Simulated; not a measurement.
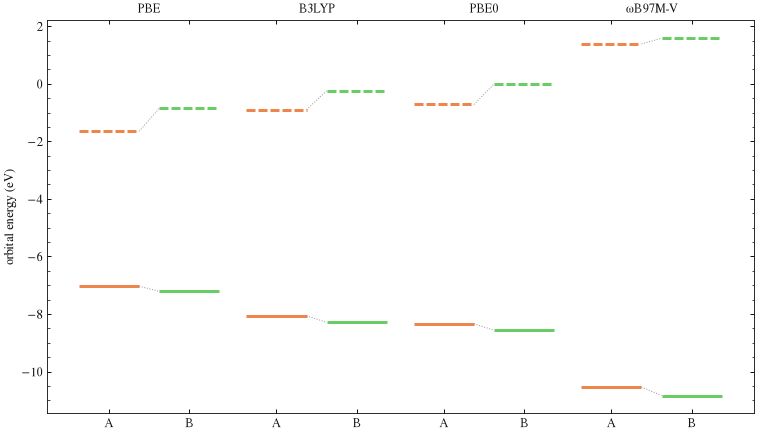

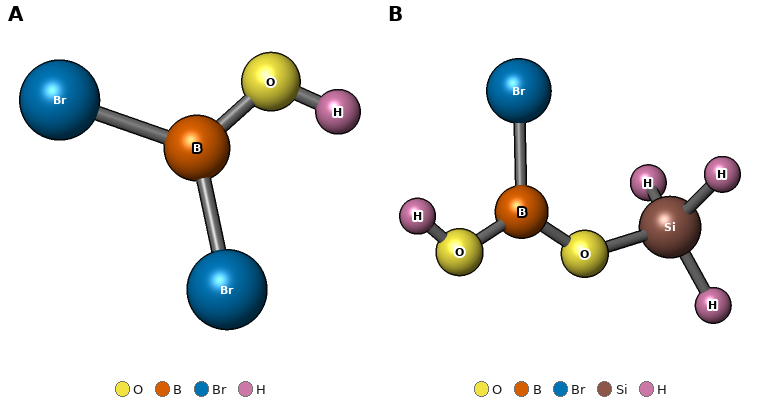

One change: A, BHOBr₂ (SMILES OB(Br)Br), becomes B, BSiH₄O₂Br (SMILES OB(Br)O[SiH3]). Br on B is replaced by SiH₃O (bound through O). HOMO (solid) and LUMO (dashed) computed in def2-TZVPP at PBE0-D4/def2-TZVP geometries, both minima by their frequencies, gas phase. Empty levels above zero depend strongly on the basis.

### What does the change do to HOMO and LUMO?

PBE: the HOMO falls by 0.18 eV, the LUMO rises by 0.79 eV, and the separation goes from 5.38 to 6.35 eV. B3LYP: the HOMO falls by 0.23 eV, the LUMO rises by 0.65 eV, and the separation goes from 7.16 to 8.04 eV. PBE0: the HOMO falls by 0.23 eV, the LUMO rises by 0.71 eV, and the separation goes from 7.62 to 8.56 eV. ωB97M-V: the HOMO falls by 0.29 eV, the LUMO rises by 0.20 eV, and the separation goes from 11.92 to 12.41 eV.

### Do the functionals agree on the effect?

They agree on the direction for both levels; the HOMO shift lies between −0.29 and −0.18 eV and the LUMO shift between 0.20 and 0.79 eV, while the separations themselves differ by up to 6.5 eV between functionals.

Caveats: one conformer of each flexible molecule.
